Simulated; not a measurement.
# Mo3W: a trial structure relaxed, part 4 of 4

Aim: relax Mo3W from this start, A15 type (Pm-3n, No. 223), and see where it ends.

DFT PBE, scalar-relativistic, plane waves, PAW. Earlier steps stand in the parts before.

### Step 7. Random kick, then relaxation

Atoms are moved at random (σ = 0.1 Å a coordinate) and the cell is strained at random by about 1.5 %.

File input.yaml:

```yaml
crystal:
  lattice:
    - [5.2162595063, -0.0098785317, -0.1341249049]
    - [-0.0098785317, 4.908015373, -0.0947999854]
    - [-0.1341249049, -0.0947999854, 5.1067077053]
  atoms:
    - { symbol: Mo, position: [0.0272754631, 0.4973878227, 0.2546271003] }
    - { symbol: Mo, position: [0.9844475194, 0.4746232781, 0.7564792201] }
    - { symbol: Mo, position: [0.2324514324, 0.003935991, 0.4917535289] }
    - { symbol: Mo, position: [0.7826441057, 0.0345637806, 0.4841464032] }
    - { symbol: Mo, position: [0.4901456443, 0.7624676566, 0.0140183979] }
    - { symbol: Mo, position: [0.5031252228, 0.2577664786, -0.0017792709] }
    - { symbol: W, position: [0.0023033499, -0.0083268922, -0.007184716] }
    - { symbol: W, position: [0.4776072624, 0.4775818846, 0.5079393365] }
basis:
  ecutwfc: 420
kpoints:
  mp_grid: { grid: [6, 6, 6] }
hamiltonian:
  xc: pbe
scf:
  occupations: { method: gaussian, width: 0.1 }
output:
  forces: true
  stress: true
  eigenvalues: true
relax:
  adjacent_minimum: "off"
  f_tol: 0.015
  max_steps: 120
  cell: { stress_tol: 0.15 }
```

Started as:

```console
$ dft run input.yaml --threads 1 --pin off --max-ram 2560MiB --backend cpu --events-out ev --progress --plain --runs-dir out
```

Log:

```text
Warning: RAYON_NUM_THREADS=1 ignored (pool sized by the plan → 1); use --threads N
Engine: dft, aarch64-unknown-linux-gnu
Pseudopotentials: kind: paw
Pseudopotential: Mo, paw, valence charge 14, recommended cutoff 420 eV (normal), Mo.paw
Pseudopotential: W, paw, valence charge 14, recommended cutoff 420 eV (normal), W.paw
Functional definition: PBE
  parameter kappa = 0.804
  parameter beta = 0.06672455060314922
  exchange = pbe_x(kappa = kappa, mu = beta*pi^2/3)
  correlation = pbe_c(beta = beta)
Crystal: 8 atoms, lattice volume = 130.603 Å³
Basis set: ecut = 420 eV, 2553 PW (Γ), exchange–correlation on 72×72×72 points (8 copies of the dense FFT grid, shifted against one another)
Bands: 68, of which v1, the nominal top of the filled ones, is band 56 counted from 1 (55 counted from 0)
Symmetry: 1 space group operations
Space group: P1 (ITA 1), of the structure as read, at distance tolerance 5.1e-5 Å
k-points: 112 of 216 (time reversal used)
Non-local potential: Mo, projectors of the file, l = 0: 3, l = 1: 2, l = 2: 2, l = 3: 1
Non-local potential: W, projectors of the file, l = 0: 3, l = 1: 2, l = 2: 2, l = 3: 1
PAW form: soft (Blöchl's): semilocal exchange-correlation on the pseudo side does not see the compensation charge
PAW one-centre angular grid: Mo, 590 points (default); XC on 64 Gauss nodes
PAW one-centre angular grid: W, 590 points (default); XC on 64 Gauss nodes
Initial density: superposition of atomic densities (neutral atoms: chi_scale 0, normalization atom), corrected by the library's trained network
Initial wavefunctions: pseudopotential atomic-orbital guess
Functional: x = pbe(κ = 0.804, μ = 0.2195149727645171), c = pbe(β = 0.06672455060314922)
SCF iter   1: F=—  HF=-50503.603334 eV  |F-HF|=—  |Δ(HF+E_count)|=         —  Δρ=6.07e-3  dr2=5.17e-2  ethr=1.77e-3  ⟨swp⟩=4.2  Hψ=28597  notcnv=0
preconditioner: auto → Kerker (q_TF=auto, 2.659 Å⁻¹)  [metal: Δε(μ)=0.009 eV  Ē_g=4.281 eV  σ=0.100 eV  W_gap=0.05  n_scr=34 (ndim 8)  ℏωp=22.5 eV  f_vac=0.000  D(μ)=5.07/eV (n_scr^D=34)]
SCF iter   2: F=—  HF=-50503.596281 eV  |F-HF|=—  |Δ(HF+E_count)|=   7.05e-3  Δρ=3.29e-3  dr2=1.46e-2  ethr=4.62e-5  ⟨swp⟩=1.0  Hψ=8849  notcnv=0
SCF iter   3: F=—  HF=-50503.593612 eV  |F-HF|=—  |Δ(HF+E_count)|=   2.67e-3  Δρ=4.16e-4  dr2=2.18e-4  ethr=1.30e-5  ⟨swp⟩=2.1  Hψ=9471  notcnv=0
SCF iter   4: F=—  HF=-50503.593565 eV  |F-HF|=—  |Δ(HF+E_count)|=   4.69e-5  Δρ=7.45e-5  dr2=1.04e-5  ethr=1.95e-7  ⟨swp⟩=2.0  Hψ=11160  notcnv=0
SCF iter   5: F=—  HF=-50503.593552 eV  |F-HF|=—  |Δ(HF+E_count)|=   1.28e-5  Δρ=1.83e-5  dr2=5.49e-7  ethr=9.29e-9  ⟨swp⟩=2.0  Hψ=9884  notcnv=0
SCF iter   6: F=-50503.593552 eV  HF=-50503.593552 eV  |F-HF|=7.55e-9  |Δ(HF+E_count)|=   1.06e-7  Δρ=3.75e-6  dr2=1.93e-8  ethr=8.93e-11  ⟨swp⟩=8.3  Hψ=28107  notcnv=0
SCF 1 converged in 6 iterations: F = -50503.593552 eV  dr2 = 1.93e-8
relax step   1: F+E_penalty+E_count = -50503.59355229 eV  Δ(F+E_penalty+E_count) = +0.000e0 eV  max|allowed force component| = 2.512e0 eV/Å  Δτ_max = 0.0000 Å  P = +2.509 GPa  Ω = 130.603 Å³  (6 SCF iters, dr2 threshold 1.00e-7 eV, accepted)
Crystal: 8 atoms, lattice volume = 128.954 Å³
Basis set: ecut = 420 eV, 2531 PW (Γ), exchange–correlation on 72×72×72 points (8 copies of the dense FFT grid, shifted against one another)
Initial density: handed on by an earlier stage of this run
Initial wavefunctions: those handed on with the density
iter 1 solved again at ethr=7.52e-4 eV; its pass at ethr=3.10e-3 eV (dr2=8.42e-1 eV) is discarded
SCF iter   1: F=—  HF=-50505.016358 eV  |F-HF|=—  |Δ(HF+E_count)|=         —  Δρ=2.19e-2  dr2=8.44e-1  ethr=7.52e-4  ⟨swp⟩=1.0  Hψ=43642  notcnv=0
preconditioner: auto → Kerker (q_TF=auto, 2.665 Å⁻¹)  [metal: Δε(μ)=0.007 eV  Ē_g=4.315 eV  σ=0.100 eV  W_gap=0.04  n_scr=32 (ndim 8)  ℏωp=22.7 eV  f_vac=0.000  D(μ)=4.19/eV (n_scr^D=26)]
SCF iter   2: F=—  HF=-50504.938101 eV  |F-HF|=—  |Δ(HF+E_count)|=   7.83e-2  Δρ=1.28e-2  dr2=3.09e-1  ethr=7.52e-4  ⟨swp⟩=1.0  Hψ=7616  notcnv=0
SCF iter   3: F=—  HF=-50504.887310 eV  |F-HF|=—  |Δ(HF+E_count)|=   5.08e-2  Δρ=1.59e-3  dr2=6.61e-3  ethr=2.75e-4  ⟨swp⟩=2.1  Hψ=11532  notcnv=0
SCF iter   4: F=—  HF=-50504.885782 eV  |F-HF|=—  |Δ(HF+E_count)|=   1.53e-3  Δρ=3.40e-4  dr2=2.03e-4  ethr=5.90e-6  ⟨swp⟩=2.0  Hψ=10302  notcnv=0
SCF iter   5: F=—  HF=-50504.885738 eV  |F-HF|=—  |Δ(HF+E_count)|=   4.32e-5  Δρ=7.53e-5  dr2=7.70e-6  ethr=1.81e-7  ⟨swp⟩=2.0  Hψ=10305  notcnv=0
SCF iter   6: F=-50504.885737 eV  HF=-50504.885737 eV  |F-HF|=1.28e-7  |Δ(HF+E_count)|=   1.37e-6  Δρ=1.45e-5  dr2=2.85e-7  ethr=7.14e-10  ⟨swp⟩=7.6  Hψ=33441  notcnv=0
SCF 2 converged in 6 iterations: F = -50504.885737 eV  dr2 = 2.85e-7
relax step   2: F+E_penalty+E_count = -50504.88573694 eV  Δ(F+E_penalty+E_count) = -1.292e0 eV  max|allowed force component| = 1.033e0 eV/Å  Δτ_max = 0.1948 Å  P = +0.764 GPa  Ω = 128.954 Å³  energy of the carried Pulay correction = +5.340e-4 eV  (6 SCF iters, dr2 threshold 8.00e-7 eV, accepted)
Crystal: 8 atoms, lattice volume = 129.397 Å³
Basis set: ecut = 420 eV, 2527 PW (Γ), exchange–correlation on 72×72×72 points (8 copies of the dense FFT grid, shifted against one another)
iter 1 solved again at ethr=1.04e-4 eV; its pass at ethr=3.10e-3 eV (dr2=1.16e-1 eV) is discarded
SCF iter   1: F=—  HF=-50505.046746 eV  |F-HF|=—  |Δ(HF+E_count)|=         —  Δρ=1.28e-2  dr2=1.16e-1  ethr=1.04e-4  ⟨swp⟩=1.0  Hψ=43783  notcnv=0
preconditioner: auto → Kerker (q_TF=auto, 2.663 Å⁻¹)  [metal: Δε(μ)=0.008 eV  Ē_g=4.276 eV  σ=0.100 eV  W_gap=0.05  n_scr=32 (ndim 8)  ℏωp=22.6 eV  f_vac=0.000  D(μ)=3.75/eV (n_scr^D=26)]
SCF iter   2: F=—  HF=-50505.038292 eV  |F-HF|=—  |Δ(HF+E_count)|=   8.45e-3  Δρ=7.49e-3  dr2=4.19e-2  ethr=1.04e-4  ⟨swp⟩=1.0  Hψ=7616  notcnv=0
SCF iter   3: F=—  HF=-50505.033844 eV  |F-HF|=—  |Δ(HF+E_count)|=   4.45e-3  Δρ=6.69e-4  dr2=5.49e-4  ethr=3.74e-5  ⟨swp⟩=2.6  Hψ=11418  notcnv=0
SCF iter   4: F=—  HF=-50505.033787 eV  |F-HF|=—  |Δ(HF+E_count)|=   5.62e-5  Δρ=1.24e-4  dr2=2.21e-5  ethr=4.90e-7  ⟨swp⟩=2.0  Hψ=10244  notcnv=0
SCF iter   5: F=—  HF=-50505.033783 eV  |F-HF|=—  |Δ(HF+E_count)|=   3.90e-6  Δρ=2.31e-5  dr2=8.61e-7  ethr=1.97e-8  ⟨swp⟩=2.0  Hψ=10306  notcnv=0
SCF iter   6: F=-50505.033783 eV  HF=-50505.033783 eV  |F-HF|=1.25e-8  |Δ(HF+E_count)|=   1.31e-7  Δρ=4.64e-6  dr2=2.76e-8  ethr=7.14e-10  ⟨swp⟩=6.3  Hψ=28520  notcnv=0
SCF 3 converged in 6 iterations: F = -50505.033783 eV  dr2 = 2.76e-8
relax step   3: F+E_penalty+E_count = -50505.03378334 eV  Δ(F+E_penalty+E_count) = -1.480e-1 eV  max|allowed force component| = 2.484e-2 eV/Å  Δτ_max = 0.0754 Å  P = -0.623 GPa  Ω = 129.397 Å³  energy of the carried Pulay correction = +3.899e-4 eV  (6 SCF iters, dr2 threshold 8.00e-7 eV, accepted)
[... 12 lines left out ...]
relax step   4: F+E_penalty+E_count = -50505.07959432 eV  Δ(F+E_penalty+E_count) = -4.581e-2 eV  max|allowed force component| = 3.664e-3 eV/Å  Δτ_max = 0.0068 Å  P = +0.453 GPa  Ω = 128.828 Å³  energy of the carried Pulay correction = +5.750e-4 eV  (6 SCF iters, dr2 threshold 8.00e-7 eV, accepted)
[... 13 lines left out ...]
relax step   5: F+E_penalty+E_count = -50505.07991691 eV  Δ(F+E_penalty+E_count) = -3.226e-4 eV  max|allowed force component| = 5.577e-4 eV/Å  Δτ_max = 0.0003 Å  P = +0.003 GPa  Ω = 129.047 Å³  energy of the carried Pulay correction = +5.036e-4 eV  (6 SCF iters, dr2 threshold 8.00e-7 eV, accepted)
Initial wavefunctions: pseudopotential atomic-orbital guess (no wavefunctions were taken with the density)
iter 1 solved again at ethr=5.07e-9 eV; its pass at ethr=3.10e-3 eV (dr2=5.68e-6 eV) is discarded
SCF iter   1: F=—  HF=-50505.079516 eV  |F-HF|=—  |Δ(HF+E_count)|=         —  Δρ=1.79e-4  dr2=3.50e-6  ethr=5.07e-9  ⟨swp⟩=4.0  Hψ=51124  notcnv=0
preconditioner: auto → Kerker (q_TF=auto, 2.665 Å⁻¹)  [metal: Δε(μ)=0.036 eV  Ē_g=4.286 eV  σ=0.100 eV  W_gap=0.20  n_scr=32 (ndim 8)  ℏωp=22.6 eV  f_vac=0.000  D(μ)=3.69/eV (n_scr^D=26)]
SCF iter   2: F=—  HF=-50505.079532 eV  |F-HF|=—  |Δ(HF+E_count)|=   1.58e-5  Δρ=9.19e-5  dr2=8.84e-7  ethr=3.13e-9  ⟨swp⟩=1.0  Hψ=7616  notcnv=0
SCF iter   3: F=—  HF=-50505.079540 eV  |F-HF|=—  |Δ(HF+E_count)|=   8.42e-6  Δρ=4.95e-6  dr2=6.65e-9  ethr=7.90e-10  ⟨swp⟩=3.0  Hψ=14427  notcnv=0
iter 4 did not close the SCF: its close was put off for the readings that it lacked (scf_convergence_deferred on its scf_iter line)
SCF iter   4: F=-50505.079540 eV  HF=-50505.079540 eV  |F-HF|=8.73e-11  |Δ(HF+E_count)|=   8.12e-9  Δρ=4.32e-7  dr2=1.00e-10  ethr=5.94e-12  ⟨swp⟩=2.0  Hψ=10302  notcnv=0
iter 5 did not close the SCF: its close was put off for the readings that it lacked (scf_convergence_deferred on its scf_iter line)
SCF iter   5: F=-50505.079540 eV  HF=-50505.079540 eV  |F-HF|=0.00e0  |Δ(HF+E_count)|=  1.24e-10  Δρ=8.29e-8  dr2=5.10e-12  ethr=1.00e-12  ⟨swp⟩=1.0  Hψ=7616  notcnv=0
iter 6 did not close the SCF: its close was put off for the readings that it lacked (scf_convergence_deferred on its scf_iter line)
SCF iter   6: F=-50505.079540 eV  HF=-50505.079540 eV  |F-HF|=1.46e-11  |Δ(HF+E_count)|=  7.28e-12  Δρ=1.77e-8  dr2=3.71e-13  ethr=1.00e-12  ⟨swp⟩=1.0  Hψ=7616  notcnv=0
iter 7 did not close the SCF: its close was put off for the readings that it lacked (scf_convergence_deferred on its scf_iter line)
SCF iter   7: F=-50505.079540 eV  HF=-50505.079540 eV  |F-HF|=0.00e0  |Δ(HF+E_count)|=  7.28e-12  Δρ=3.86e-9  dr2=3.32e-14  ethr=1.00e-12  ⟨swp⟩=1.0  Hψ=7616  notcnv=0
SCF iter   8: F=-50505.079540 eV  HF=-50505.079540 eV  |F-HF|=0.00e0  |Δ(HF+E_count)|=  7.28e-12  Δρ=6.27e-10  dr2=5.51e-16  ethr=1.00e-12  ⟨swp⟩=1.0  Hψ=15703  notcnv=0
SCF 6 converged in 8 iterations: F = -50505.079540 eV  dr2 = 5.51e-16
relax step   6: F+E_penalty+E_count = -50505.07953996 eV  Δ(F+E_penalty+E_count) = +3.770e-4 eV  max|allowed force component| = 5.653e-4 eV/Å  Δτ_max = 0.0000 Å  P = +0.001 GPa  Ω = 129.047 Å³  stress off target by 1.06e-2 GPa  SCF on the basis re-selected at this cell (its energy is not comparable with the rows above)  (8 SCF iters)
basis re-selected at this cell: Δ(F+E_penalty+E_count) = +3.770e-4 eV, ΔP = -0.002 GPa vs the last step (what re-selecting the basis moved, of the pressure what is left beyond the Pulay correction that the steps carried, after the strain that the cell walked since its last selection, with what the two solves' SCF thresholds leave and, on support functions, any second-order correction that the steps lacked; it is no measure of the basis error at this ecutwfc). This SCF's stress stands 1.06e-2 GPa from its target on what of the cell is left free (relax.cell.stress_tol is 1.50e-1 GPa) and its largest allowed force component is 5.65e-4 eV/Å (relax.f_tol is 1.50e-2 eV/Å): within both
SCF converged after 8 iterations
Free energy (F): -50505.079540 eV
Harris-Foulkes:  -50505.079540 eV  (|F-HF|=0.00e0)
Internal energy: -50505.061111 eV  (E = F + TS)
E sigma→0 (E₀):  -50505.070325 eV
Entropy (-TS):   -0.018429 eV (-2.304 meV/atom)
Fermi energy:    20.589686 eV
--- Per-component energies (eV) ---
  E_band       = -567.324214
  E_kinetic    = 3539.896812
  E_local      = -6119.730807  (includes V_loc(G=0)·N_el)
  E_nonlocal   = 856.304748
  E_hartree    = 2059.122017
  E_xc         = -1633.342428
  E_vxc        = -1849.679526  (∫ρ·V_xc dr)
  E_paw        = -36331.712122  (= ΣΔE_a)
  E_vpaw       = -1112.359598  (= ΣTr[D̂ρ^β])
  E_aug_tail   = 0.000124  (compensation charges beyond the density's cutoff)
  E_ewald      = -12875.599454
  E_smearing   = -0.018429  (= −TS)
  E_closure    = 0.000000  (closes the sum)
  Σ components = -50505.079540   (vs F -50505.079540, Δ=0.00e0)
--- Forces (eV/Å), atoms counted from 1 ---
  atom   1  Mo     0.00021513     0.00008439     0.00038157
  atom   2  Mo     0.00048173     0.00018481    -0.00036034
  atom   3  Mo     0.00024187    -0.00023955    -0.00039239
  atom   4  Mo    -0.00023247    -0.00038682    -0.00004097
  atom   5  Mo    -0.00056532    -0.00028351     0.00012077
  atom   6  Mo    -0.00029302     0.00026623     0.00026168
  atom   7  W      0.00010174    -0.00004061     0.00008188
  atom   8  W      0.00005033     0.00041505    -0.00005220
  max |Σ_I F_I| component: 6.11e-10 eV/Å
--- Stress (GPa, compression-positive) ---
       -0.002038       0.003514       0.005884
        0.003514       0.005786       0.003704
        0.005884       0.003704       0.000378
  P = ⅓ Tr σ = 0.0014 GPa (0.014 kbar)
--- Band table (eV; the first three rows and the last of 112) ---
  k-point 0: bands = ["-53.0202", "-53.0197", "-40.5064", "-40.4328", "-40.4328", "-40.1987", "-40.1987", "-40.1987", "-17.3501", "-17.3501", "-17.3501", "-17.3201", "-17.3201", "-17.3201", "-15.4175", "-15.4174", "-15.2648", "-14.6201", "-14.6201", "-14.6201", "-14.3406", "-14.3406", "-14.3406", "-14.2843", "-14.2843", "-14.2842", "-14.2290", "-14.2290", "-14.2289", "-13.5828", "-13.5828", "-13.5827", "13.0404", "15.8189", "15.8190", "16.0739", "16.5822", "16.5823", "16.5824", "17.0744", "17.4485", "17.4488", "17.4489", "17.9202", "17.9204", "17.9209", "18.0188", "18.7701", "18.7703", "19.1477", "19.1478", "19.4123", "19.4124", "19.4125", "20.2132", "20.2132", "20.2134", "21.7003", "21.7006", "21.7006", "21.8409", "21.8409", "21.8410", "22.4184", "22.4185", "22.7679", "22.7681", "23.7069"]
  k-point 1: bands = ["-53.0201", "-53.0197", "-40.4983", "-40.4366", "-40.4209", "-40.2161", "-40.1987", "-40.1987", "-17.3496", "-17.3495", "-17.3409", "-17.3232", "-17.3232", "-17.3169", "-15.4057", "-15.3684", "-15.2113", "-14.6219", "-14.6219", "-14.6058", "-14.3458", "-14.3458", "-14.3332", "-14.3201", "-14.2675", "-14.2675", "-14.2365", "-14.2343", "-14.2342", "-13.7121", "-13.5835", "-13.5834", "13.2773", "15.5946", "15.8672", "16.0446", "16.6159", "16.6161", "17.0683", "17.0913", "17.3214", "17.3215", "17.4700", "17.5109", "17.9374", "18.0400", "18.0404", "18.5064", "19.0798", "19.1028", "19.2884", "19.2886", "19.2928", "19.6151", "20.2128", "20.2130", "20.4379", "20.9770", "21.6911", "21.6912", "21.8036", "22.0546", "22.0547", "22.4183", "22.5642", "22.6727", "23.3016", "23.8347"]
  k-point 2: bands = ["-53.0200", "-53.0198", "-40.4806", "-40.4472", "-40.3833", "-40.2629", "-40.1987", "-40.1987", "-17.3487", "-17.3487", "-17.3294", "-17.3294", "-17.3222", "-17.3107", "-15.3803", "-15.3504", "-14.9371", "-14.6254", "-14.6254", "-14.5650", "-14.4067", "-14.3479", "-14.3479", "-14.3129", "-14.2571", "-14.2488", "-14.2487", "-14.2384", "-14.2384", "-14.0564", "-13.5849", "-13.5848", "13.9252", "15.3323", "15.6334", "16.0938", "16.6603", "16.6605", "16.9654", "17.1257", "17.1258", "17.2360", "17.5319", "17.6650", "17.7770", "18.2041", "18.2044", "18.5837", "19.0532", "19.3202", "19.4597", "19.4598", "19.6542", "19.7641", "19.9834", "19.9837", "20.2709", "20.9779", "21.2358", "21.2360", "21.7426", "22.2388", "22.3680", "22.5987", "22.6260", "22.6261", "22.9468", "23.5100"]
  k-point 111: bands = ["-53.0198", "-53.0198", "-40.3302", "-40.3302", "-40.3302", "-40.3302", "-40.3301", "-40.3301", "-17.3168", "-17.3168", "-17.3168", "-17.3168", "-17.3168", "-17.3168", "-14.6211", "-14.6211", "-14.5441", "-14.5441", "-14.5441", "-14.5440", "-14.5440", "-14.5440", "-14.3279", "-14.3278", "-14.3278", "-14.3278", "-14.3278", "-14.3278", "-14.2909", "-14.2909", "-14.2909", "-14.2909", "16.3926", "16.3926", "16.3926", "16.3926", "16.3927", "16.3927", "16.4391", "16.4391", "17.4867", "17.4867", "17.4868", "17.4869", "18.3427", "18.3427", "18.3428", "18.3428", "18.3430", "18.3430", "19.5953", "19.5953", "19.5954", "19.5954", "19.5955", "19.5956", "21.5268", "21.5268", "21.5269", "21.5269", "21.5270", "21.5271", "23.1926", "23.1927", "23.1928", "23.1929", "23.1934", "23.1935"]
--- Relaxed structure (5 steps of the walk, 5 accepted, 1 SCFs on fresh bases) ---
  F+E_penalty+E_count = -50505.07953996 eV   max|allowed force component| = 5.653e-4 eV/Å   (the final SCF, on the basis selected at the relaxed cell)
  cell:  # Å, volume = 129.0474 Å³
    - [5.053442095187613, -0.00011468695543083354, -0.00018659322958664015]
    - [-0.0001076713236048037, 5.0533302596277885, -0.00011437465175791195]
    - [-0.00018169630241310353, -0.00011493553314041727, 5.053407538526929]
  atoms:
    - { symbol: Mo, position: [6.375458122178755e-7, 0.49999828536046925, 0.24999691334972465] }
    - { symbol: Mo, position: [0.9999888252688814, 0.49999939946829786, 0.7500022126052127] }
    - { symbol: Mo, position: [0.24999761918132146, 2.9576244302452653e-6, 0.5000048183589735] }
    - { symbol: Mo, position: [0.750001533429306, 3.817010896034476e-6, 0.5000012945272914] }
    - { symbol: Mo, position: [0.5000112073189555, 0.7500018705614642, -2.5828463035402986e-6] }
    - { symbol: Mo, position: [0.500001652493721, 0.2499975281354424, -2.4756002873335967e-6] }
    - { symbol: W, position: [2.8151041830366524e-6, -2.8004122166868195e-7, 8.446161283657494e-7] }
    - { symbol: W, position: [0.49999570965781914, 0.49999642188022164, 0.4999989749892602] }
```

Wall time 12 min (1 thread of Arm Neoverse V2, shared host); peak memory 0.9 GiB.

The steps of the relaxation:

```
step  E - E(step 1) (eV/cell)  largest force component (eV/Å)  pressure (GPa)  volume (Å³)
   1                   0.0000                          2.5118            2.51       130.60
   2                  -1.2922                          1.0333            0.76       128.95
   3                  -1.4402                          0.0248           -0.62       129.40
   4                  -1.4860                          0.0037            0.45       128.83
   5                  -1.4864                          0.0006            0.00       129.05
   6                  -1.4860                          0.0006            0.00       129.05
```

Step 1 is the start. Step 6 repeats the geometry before it on a plane-wave basis chosen anew for that cell, so its energy need not be comparable with the rows above.

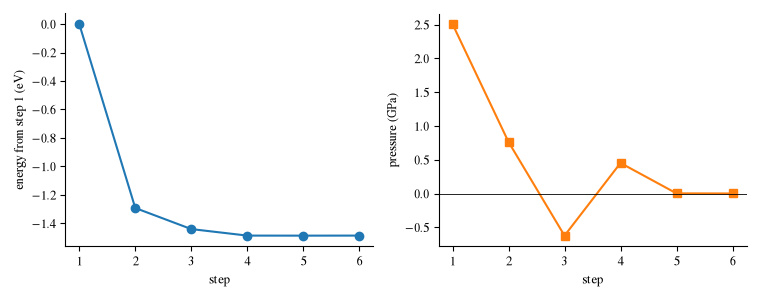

Energy and pressure along the relaxation.

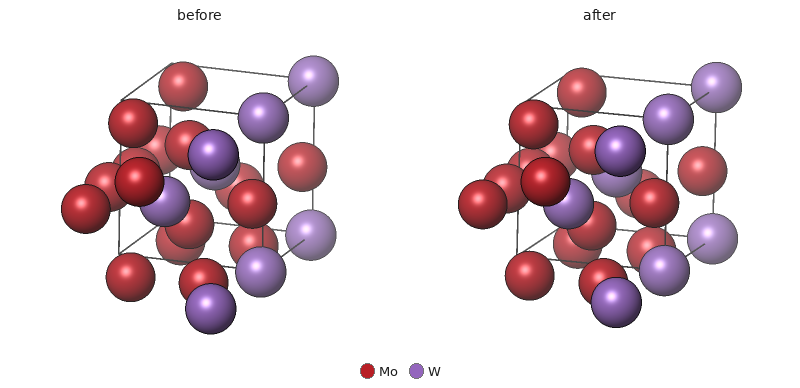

Before and after, at one scale.

|  | before | after | change |
| --- | --- | --- | --- |
| a (Å) | 5.218 | 5.053 | -3.2 % |
| b (Å) | 4.909 | 5.053 | +2.9 % |
| c (Å) | 5.109 | 5.053 | -1.1 % |
| α (°) | 92.17 | 90.00 | -2.3 % |
| β (°) | 92.97 | 90.00 | -3.2 % |
| γ (°) | 90.20 | 90.00 | -0.2 % |
| volume (Å³/atom) | 16.33 | 16.13 | -1.2 % |
| shortest distance (Å) | 2.351 | 2.527 | +7.5 % |
| space group (0.01 Å) | P1 | Pm-3n | changed |

Against the unmoved cell on the same mesh the energy changed by -0.0 meV/atom and the volume by -0.0 %; the space group found is Pm-3n at a tolerance of 0.1 Å. The structure came back, so it is at least locally stable in this cell.

### Step 8. Results

This closing draws on all 4 parts. Changes of volume or cell count from the first structure of part 1.

Formation energies count from the elements, computed with the same settings in runs not shown here.

```
                          quantity                                                                      value
                              cell  a = 5.054 Å, b = 5.054 Å, c = 5.054 Å, α = 90.00°, β = 90.00°, γ = 90.00°
                       space group                                                            Pm-3n (No. 223)
                            volume                                                              16.13 Å³/atom
                   gap on the mesh                                                               none (metal)
formation energy from the elements                                                             +0.085 eV/atom
```

The space group stayed Pm-3n, and from the first guess the volume went from 15.60 to 16.13 Å³/atom. The formation energy of +0.09 eV/atom is positive, so the elements lie lower than this structure; another structure of the compound can lie lower. The runs treat W without spin-orbit coupling.
